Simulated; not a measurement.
**C2H9NSeSi (SMILES CC(N)[Se][SiH3]): density, localisation and related maps**

```yaml
atoms:
  - { symbol: C, position_ang: [-1.5039, 0.1440, 0.1059] }
  - { symbol: C, position_ang: [-0.3246, -0.7768, 0.3230] }
  - { symbol: N, position_ang: [-0.6177, -1.7896, 1.2685] }
  - { symbol: Se, position_ang: [1.3234, 0.3018, 0.8913] }
  - { symbol: Si, position_ang: [1.7401, 1.3425, -1.0813] }
  - { symbol: H, position_ang: [-1.2926, 0.9026, -0.6608] }
  - { symbol: H, position_ang: [-1.7633, 0.6734, 1.0361] }
  - { symbol: H, position_ang: [-2.3750, -0.4501, -0.2138] }
  - { symbol: H, position_ang: [-0.0105, -1.2428, -0.6228] }
  - { symbol: H, position_ang: [0.1571, -2.4318, 1.4104] }
  - { symbol: H, position_ang: [-0.8943, -1.4087, 2.1710] }
  - { symbol: H, position_ang: [1.5829, 0.3645, -2.2048] }
  - { symbol: H, position_ang: [0.8214, 2.4933, -1.3492] }
  - { symbol: H, position_ang: [3.1439, 1.8482, -1.0445] }
```

All numbers below come from RKS PBE0-D4/def2-SVP.

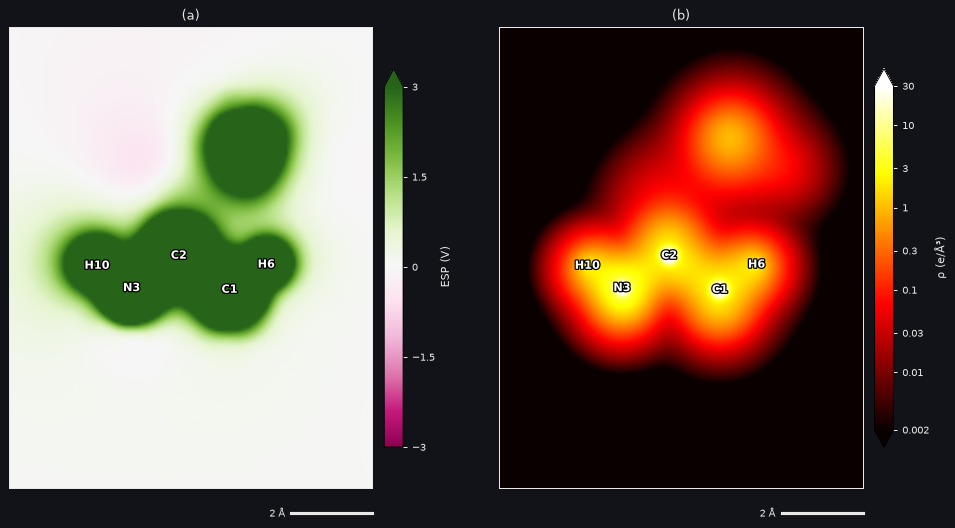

Figure 1. (a) molecular electrostatic potential; (b) electron density on the plane of atoms C2, N3 and H10.

> What do the fields say about this system?

Atoms in the plane: C, N and H. C–N (1.42 Å): ρ is about 2.1 e/Å³ halfway. C–C (1.51 Å): the density is about 1.7 e/Å³ at the midpoint. N–H (1.02 Å): ρ is about 2.8 e/Å³ halfway. C–H (1.10 Å): ρ at the midpoint is about 1.9 e/Å³. In this plane, outside the dense part of the molecule, the potential is most negative (−0.5 V) near Se4, which lies off the plane.

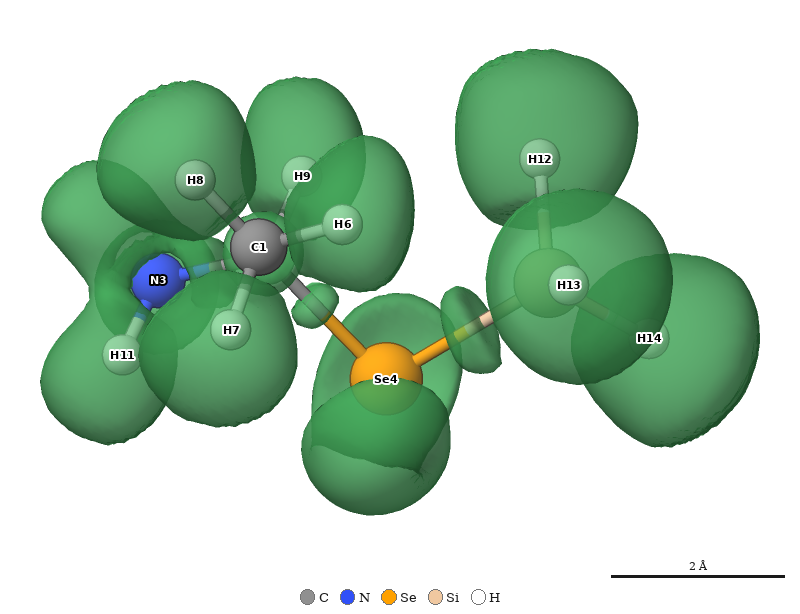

Figure 2. Isosurface of the electron localisation function at 0.8 (green), seen from one side. Core shells and regions of very low density are left out.

> Where are the electrons localised?

The surface consists of one region between bonded C–C atoms (shared pairs), one region between bonded C–Se atoms (shared pairs), one region between bonded Se–Si atoms (shared pairs), seven regions around hydrogen nuclei, one region wrapped around Se (its valence shell) and one joined region spread over several atoms (H, N), in which their bonds and any lone pairs are merged. Along the contacts the grid gives the following. C–N (1.42 Å): the ELF peaks at about 0.95 between the atoms: a shared electron pair. C–C (1.51 Å): the ELF peaks at about 0.95 between the atoms (a covalent bond).

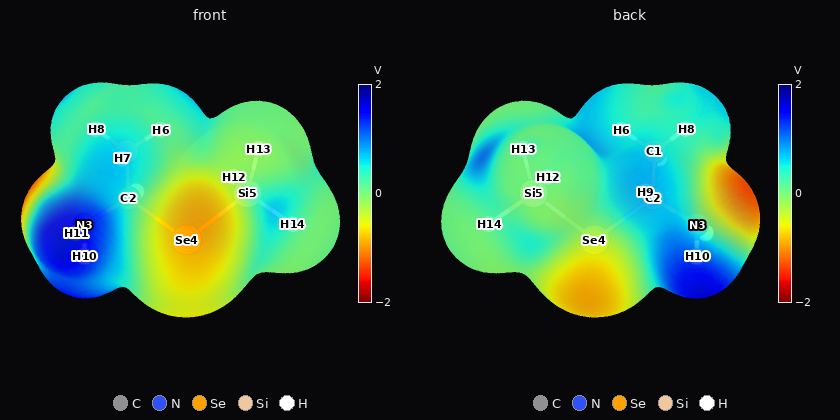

Figure 3. The molecular electrostatic potential painted on the density surface at 0.002 e/bohr³, seen from the front and from behind; red is negative and blue positive.

> Which sites attract a positive test charge, and which a negative one?

A positive charge is drawn to the negative regions and a negative charge to the positive ones. The most negative region (about −1.3 V) lies over N3, the most positive (about +1.7 V) over H10 and H11. N3 is a likely acceptor of a hydrogen bond.

Run time: the PBE0-D4/def2-SVP relaxation behind this (14 atoms in its input) took 1.9 min of wall time on 2 threads of Intel Xeon Platinum 8375C (Ice Lake), with a peak memory of 0.41 GiB. Launch command: `dft run input.yaml --threads 2 --pin off --max-ram 3072MiB --backend cpu --events-out ev --progress --plain --runs-dir out`. The host was shared, so the time is rough. The program was a development build.
